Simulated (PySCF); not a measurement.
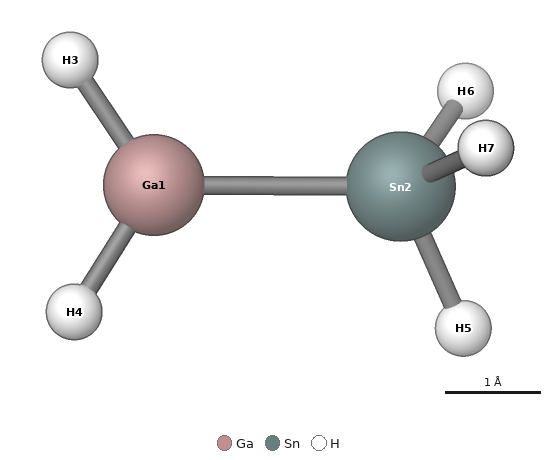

Fig. 1: The starting structure (ball-and-stick view, seen on its broad side; atoms are numbered from 1 in the order of the input). Sticks mark near contacts. Bond lengths as drawn: Ga–H 1.58 to 1.59 Å, Ga–Sn 2.60 Å and H–Sn 1.68 to 1.69 Å.

**Geometry relaxation of GaSnH5 (part 1 of 2)**

System: GaSnH5, SMILES [GaH2][SnH3].
Method: HF/ma-def2-SVP, RHF, core potentials def2-svp (PySCF 2.14.0).

The geometry comes from this level: GFN2-xTB. Figures and captions count atoms from 1; the log counts them from 0 in places.

The program's output:
```
#|     Arguments passed to driver run_optimizer():      |#
convergence_set           GAU_TIGHT
customengine              <pyscf.geomopt.geometric_solver.PySCFEngine object>
maxiter                   60
----------------------------------------------------------
Custom engine selected.
Bonds will be generated from interatomic distances less than 1.20 times sum of covalent radii
21 internal coordinates being used (instead of 21 Cartesians)
Internal coordinate system (atoms numbered from 1):
Distance 1-2
Distance 1-3
Distance 1-4
Distance 2-5
Distance 2-6
Distance 2-7
Angle 2-1-4
Angle 3-1-4
Angle 1-2-5
Angle 1-2-6
Angle 1-2-7
Angle 5-2-6
Angle 5-2-7
Angle 6-2-7
Out-of-Plane 1-2-3-4
Dihedral 3-1-2-5
Dihedral 3-1-2-6
Dihedral 3-1-2-7
Dihedral 4-1-2-5
Dihedral 4-1-2-6
Dihedral 4-1-2-7
Translation-X 1-7
Translation-Y 1-7
Translation-Z 1-7
Rotation-A 1-7
Rotation-B 1-7
Rotation-C 1-7
<class 'geometric.internal.Distance'> : 6
<class 'geometric.internal.Angle'> : 8
<class 'geometric.internal.OutOfPlane'> : 1
<class 'geometric.internal.Dihedral'> : 6
<class 'geometric.internal.TranslationX'> : 1
<class 'geometric.internal.TranslationY'> : 1
<class 'geometric.internal.TranslationZ'> : 1
<class 'geometric.internal.RotationA'> : 1
<class 'geometric.internal.RotationB'> : 1
<class 'geometric.internal.RotationC'> : 1
> ===== Optimization Info: ====
> Job type: Energy minimization
> Maximum number of optimization cycles: 60
> Initial / maximum trust radius (Angstrom): 0.100 / 0.300
> Convergence Criteria:
> Will converge when all 5 criteria are reached:
>  |Delta-E| < 1.00e-06
>  RMS-Grad  < 1.00e-05
>  Max-Grad  < 1.50e-05
>  RMS-Disp  < 4.00e-05
>  Max-Disp  < 6.00e-05
> === End Optimization Info ===

Geometry optimization cycle 1
Cartesian coordinates (Angstrom)
 Atom        New coordinates             dX        dY        dZ
  Ga  -0.418680  -1.502620   0.098760    0.000000  0.000000  0.000000
  Sn   0.293930   0.998510  -0.044910    0.000000  0.000000  0.000000
   H  -0.467490  -2.331440   1.448820    0.000000  0.000000  0.000000
   H  -0.852430  -2.329380  -1.184020    0.000000  0.000000  0.000000
   H  -0.189010   1.780870  -1.453850    0.000000  0.000000  0.000000
   H  -0.307050   2.030780   1.140590    0.000000  0.000000  0.000000
   H   1.940720   1.353280  -0.005410    0.000000  0.000000  0.000000
converged SCF energy = -2139.20675760929
--------------- RHF_Scanner gradients ---------------
         x                y                z
0 Ga     0.0033518840     0.0142742032    -0.0007532253
1 Sn    -0.0016051989    -0.0074526453     0.0010016247
2 H    -0.0009696493    -0.0027908514    -0.0011276954
3 H    -0.0006837378    -0.0027487506     0.0009220258
4 H     0.0064125381    -0.0019760737     0.0140383763
5 H     0.0076992189    -0.0034898680    -0.0128898156
6 H    -0.0142050550     0.0041839858    -0.0011912905
----------------------------------------------
cycle 1: E = -2139.20675761  dE = -2139.21  norm(grad) = 0.0315272
Step    0 : Gradient = 1.192e-02/1.556e-02 (rms/max) Energy = -2139.2067576093
Hessian Eigenvalues: 2.30000e-02 2.66191e-02 5.00000e-02 ... 1.60000e-01 1.60000e-01 1.60000e-01

Geometry optimization cycle 2
Cartesian coordinates (Angstrom)
 Atom        New coordinates             dX        dY        dZ
  Ga  -0.426927  -1.527584   0.079384   -0.008247 -0.024964 -0.019376
  Sn   0.294977   1.037191  -0.054764    0.001047  0.038681 -0.009854
   H  -0.444619  -2.279373   1.472215    0.022871  0.052067  0.023395
   H  -0.856924  -2.354225  -1.200521   -0.004495 -0.024845 -0.016501
   H  -0.227721   1.805131  -1.541650   -0.038711  0.024261 -0.087800
   H  -0.362486   2.024639   1.233342   -0.055436 -0.006141  0.092752
   H   2.023690   1.294222   0.011974    0.082970 -0.059059  0.017384
converged SCF energy = -2139.21089949059
--------------- RHF_Scanner gradients ---------------
         x                y                z
0 Ga     0.0003103256     0.0022522369    -0.0011493319
1 Sn    -0.0021086471    -0.0134920258     0.0025960230
2 H    -0.0002869238    -0.0005403390    -0.0002859642
3 H    -0.0004706385    -0.0014701187     0.0003575678
4 H    -0.0017597597     0.0042207611    -0.0059765199
5 H    -0.0017976169     0.0057303303     0.0044458062
6 H     0.0061132603     0.0032991552     0.0000124190
----------------------------------------------
cycle 2: E = -2139.21089949  dE = -0.00414188  norm(grad) = 0.019063
Step    1 : Displace = 7.515e-02/1.082e-01 (rms/max) Trust = 1.000e-01 (=) Grad = 7.205e-03/1.390e-02 (rms/max) E (change) = -2139.2108994906 (-4.142e-03) Quality = 0.814
Hessian Eigenvalues: 2.30000e-02 2.66192e-02 5.00000e-02 ... 1.60000e-01 1.60000e-01 1.73102e-01

Geometry optimization cycle 3
Cartesian coordinates (Angstrom)
 Atom        New coordinates             dX        dY        dZ
  Ga  -0.424616  -1.518051   0.081323    0.002311  0.009533  0.001939
  Sn   0.292970   1.056220  -0.063305   -0.002007  0.019029 -0.008542
   H  -0.433718  -2.258111   1.480197    0.010901  0.021262  0.007982
   H  -0.847775  -2.334130  -1.204582    0.009150  0.020095 -0.004061
   H  -0.227564   1.799253  -1.536366    0.000158 -0.005878  0.005285
   H  -0.367264   1.995403   1.229192   -0.004778 -0.029236 -0.004150
   H   2.007957   1.259417   0.013521   -0.015733 -0.034805  0.001547
converged SCF energy = -2139.21177032936
--------------- RHF_Scanner gradients ---------------
         x                y                z
0 Ga    -0.0003021561    -0.0004279641    -0.0009721376
1 Sn     0.0000700510    -0.0025550025     0.0011289295
2 H    -0.0000683570     0.0000979283    -0.0000595368
3 H    -0.0000594891    -0.0001671848     0.0004932270
4 H    -0.0004510838     0.0008258865    -0.0013595390
5 H    -0.0001785675     0.0012253867     0.0007479035
6 H     0.0009896025     0.0010009500     0.0000211535
----------------------------------------------
cycle 3: E = -2139.21177033  dE = -0.000870839  norm(grad) = 0.00401595
Step    2 : Displace = 2.419e-02/3.813e-02 (rms/max) Trust = 1.414e-01 (+) Grad = 1.518e-03/2.794e-03 (rms/max) E (change) = -2139.2117703294 (-8.708e-04) Quality = 1.241
Hessian Eigenvalues: 2.30000e-02 2.65762e-02 5.00000e-02 ... 1.60000e-01 1.60000e-01 1.63130e-01

Geometry optimization cycle 4
Cartesian coordinates (Angstrom)
 Atom        New coordinates             dX        dY        dZ
  Ga  -0.422643  -1.509462   0.087875    0.001973  0.008588  0.006552
  Sn   0.289186   1.062962  -0.068600   -0.003784  0.006742 -0.005294
   H  -0.429249  -2.257290   1.483094    0.004470  0.000822  0.002897
   H  -0.840137  -2.319647  -1.205298    0.007637  0.014483 -0.000716
   H  -0.228005   1.799194  -1.537538   -0.000442 -0.000060 -0.001173
   H  -0.371891   1.985857   1.228120   -0.004627 -0.009546 -0.001072
   H   2.002729   1.238387   0.012327   -0.005228 -0.021029 -0.001194
converged SCF energy = -2139.21183946976
--------------- RHF_Scanner gradients ---------------
         x                y                z
0 Ga    -0.0000517247    -0.0000192021    -0.0001418735
1 Sn     0.0002026047     0.0002163263    -0.0001076155
2 H    -0.0000570146    -0.0000602630     0.0000534137
3 H    -0.0000019301     0.0000903190     0.0001011509
4 H    -0.0000139892    -0.0001861678     0.0001220304
5 H     0.0000542796    -0.0001535476    -0.0000619188
6 H    -0.0001322258     0.0001125353     0.0000348127
----------------------------------------------
cycle 4: E = -2139.21183947  dE = -6.91404e-05  norm(grad) = 0.000512045
Step    3 : Displace = 1.249e-02/2.162e-02 (rms/max) Trust = 2.000e-01 (+) Grad = 1.935e-04/3.153e-04 (rms/max) E (change) = -2139.2118394698 (-6.914e-05) Quality = 0.996
Hessian Eigenvalues: 2.29994e-02 2.62897e-02 5.00000e-02 ... 1.60000e-01 1.62446e-01 1.73049e-01

Geometry optimization cycle 5
Cartesian coordinates (Angstrom)
 Atom        New coordinates             dX        dY        dZ
  Ga  -0.423264  -1.509452   0.087471   -0.000621  0.000011 -0.000403
  Sn   0.287431   1.063111  -0.068545   -0.001755  0.000149  0.000054
   H  -0.427057  -2.255493   1.483333    0.002191  0.001796  0.000239
   H  -0.839257  -2.321387  -1.205697    0.000881 -0.001740 -0.000399
   H  -0.227231   1.802093  -1.537527    0.000774  0.002900  0.000011
   H  -0.372311   1.987179   1.228488   -0.000420  0.001322  0.000368
   H   2.001678   1.233950   0.012458   -0.001051 -0.004437  0.000131
converged SCF energy = -2139.21184208162
--------------- RHF_Scanner gradients ---------------
         x                y                z
0 Ga    -0.0000179923    -0.0000039567     0.0000351379
1 Sn     0.0001934357     0.0000864094    -0.0000241612
2 H    -0.0000236909     0.0000186412     0.0000006863
3 H    -0.0000273312     0.0000122461    -0.0000427486
4 H    -0.0000338725    -0.0000991031     0.0000096594
5 H    -0.0000012181    -0.0000732165     0.0000092726
6 H    -0.0000893308     0.0000589796     0.0000121535
----------------------------------------------
cycle 5: E = -2139.21184208  dE = -2.61187e-06  norm(grad) = 0.000280699
Step    4 : Displace = 2.607e-03/4.523e-03 (rms/max) Trust = 2.828e-01 (+) Grad = 1.061e-04/2.132e-04 (rms/max) E (change) = -2139.2118420816 (-2.612e-06) Quality = 1.523
Hessian Eigenvalues: 2.15819e-02 2.30739e-02 5.00000e-02 ... 1.60007e-01 1.60964e-01 1.89140e-01

Geometry optimization cycle 6
Cartesian coordinates (Angstrom)
 Atom        New coordinates             dX        dY        dZ
  Ga  -0.424237  -1.509541   0.087283   -0.000973 -0.000090 -0.000188
  Sn   0.284369   1.063556  -0.068781   -0.003062  0.000445 -0.000236
   H  -0.424224  -2.255117   1.483370    0.002833  0.000377  0.000038
   H  -0.837512  -2.323546  -1.205323    0.001745 -0.002159  0.000373
   H  -0.225825   1.807143  -1.537243    0.001406  0.005050  0.000284
   H  -0.372505   1.990022   1.228163   -0.000194  0.002843 -0.000325
   H   1.999924   1.227483   0.012511   -0.001754 -0.006467  0.000054
converged SCF energy = -2139.21184370938
--------------- RHF_Scanner gradients ---------------
         x                y                z
0 Ga    -0.0000114438    -0.0000254841     0.0000470664
1 Sn     0.0000035907    -0.0000213231     0.0000091744
2 H     0.0000016943     0.0000110488    -0.0000097559
3 H     0.0000013197     0.0000088410    -0.0000231947
4 H    -0.0000101246     0.0000184286    -0.0000302326
5 H    -0.0000241432     0.0000039963     0.0000172150
6 H     0.0000391070     0.0000044926    -0.0000102726
----------------------------------------------
cycle 6: E = -2139.21184371  dE = -1.62776e-06  norm(grad) = 9.10595e-05
Step    5 : Displace = 3.915e-03/6.638e-03 (rms/max) Trust = 3.000e-01 (+) Grad = 3.442e-05/5.473e-05 (rms/max) E (change) = -2139.2118437094 (-1.628e-06) Quality = 1.032
Hessian Eigenvalues: 2.13073e-02 2.31080e-02 4.85842e-02 ... 1.60682e-01 1.62806e-01 1.89073e-01

Geometry optimization cycle 7
Cartesian coordinates (Angstrom)
 Atom        New coordinates             dX        dY        dZ
  Ga  -0.424251  -1.509504   0.087073   -0.000014  0.000037 -0.000210
  Sn   0.284156   1.063583  -0.068795   -0.000213  0.000027 -0.000014
   H  -0.423985  -2.254902   1.483308    0.000240  0.000215 -0.000062
   H  -0.837496  -2.323870  -1.205271    0.000016 -0.000325  0.000052
   H  -0.225717   1.807343  -1.537143    0.000108  0.000200  0.000100
   H  -0.372328   1.990245   1.228130    0.000177  0.000223 -0.000033
   H   1.999611   1.227107   0.012679   -0.000313 -0.000377  0.000167
converged SCF energy = -2139.2118437471
--------------- RHF_Scanner gradients ---------------
         x                y                z
0 Ga    -0.0000035941    -0.0000150048     0.0000159480
1 Sn     0.0000106975    -0.0000107224     0.0000001891
2 H     0.0000016484     0.0000086642    -0.0000001980
3 H     0.0000013553     0.0000065442    -0.0000118402
4 H     0.0000011548     0.0000054923    -0.0000019037
5 H    -0.0000086934     0.0000047457     0.0000050831
6 H    -0.0000025685     0.0000002808    -0.0000072784
----------------------------------------------
cycle 7: E = -2139.21184375  dE = -3.77131e-08  norm(grad) = 3.46876e-05
Step    6 : Displace = 3.206e-04/5.160e-04 (rms/max) Trust = 3.000e-01 (=) Grad = 1.311e-05/2.219e-05 (rms/max) E (change) = -2139.2118437471 (-3.771e-08) Quality = 1.215
Hessian Eigenvalues: 2.10830e-02 2.30776e-02 4.58097e-02 ... 1.59773e-01 1.82128e-01 1.92485e-01

Geometry optimization cycle 8
Cartesian coordinates (Angstrom)
 Atom        New coordinates             dX        dY        dZ
  Ga  -0.424246  -1.509455   0.087003    0.000004  0.000049 -0.000070
  Sn   0.284096   1.063636  -0.068817   -0.000059  0.000053 -0.000022
   H  -0.423925  -2.254924   1.483225    0.000060 -0.000022 -0.000082
   H  -0.837540  -2.324001  -1.205183   -0.000044 -0.000130  0.000088
   H  -0.225726   1.807371  -1.537168   -0.000009  0.000028 -0.000025
   H  -0.372230   1.990314   1.228104    0.000098  0.000069 -0.000026
   H   1.999561   1.227060   0.012816   -0.000050 -0.000047  0.000137
converged SCF energy = -2139.2118437543
--------------- RHF_Scanner gradients ---------------
         x                y                z
0 Ga    -0.0000008582    -0.0000065741     0.0000009123
1 Sn    -0.0000025494    -0.0000006632     0.0000026183
2 H    -0.0000000923     0.0000025180     0.0000010751
3 H     0.0000018376     0.0000041639    -0.0000008936
4 H     0.0000011079     0.0000014092     0.0000022403
5 H     0.0000023828    -0.0000013167    -0.0000044504
6 H    -0.0000018284     0.0000004630    -0.0000015021
```

Timing: the PySCF run behind this (7 atoms in its input) took 2.8 min (wall time) on one thread of Intel Xeon at 2.5 GHz (Skylake/Cascade Lake). The host was shared with other jobs, which can slow a run.
